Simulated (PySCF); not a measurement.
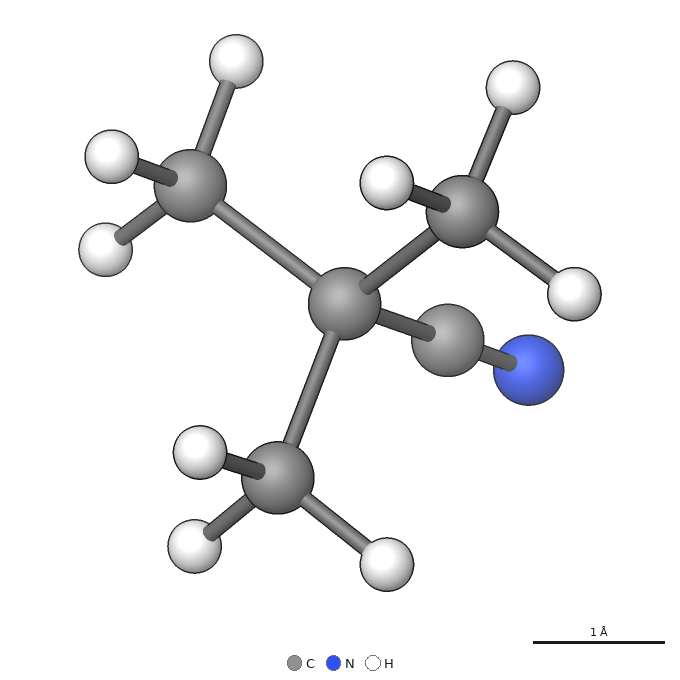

Rendered structure (ball-and-stick style). Every bond is drawn as one stick, whatever its order.

Computed geometry: PBE0-D3(BJ)/def2-SVP optimisation. No frequency run is at hand to confirm it as a minimum.

### Which formula does it have?

C5H9N, 15 atoms: 5 carbon, 9 hydrogen and 1 nitrogen.

### Which point group does it belong to?

C3v.

### Name some functional groups or characteristic bonds that it holds.

Among them: nitrile.

Time and hardware: the PBE0-D3(BJ)/def2-SVP geometry optimisation behind this (15 atoms in its input) needed 43 s (wall time) on one thread (processor not recorded).
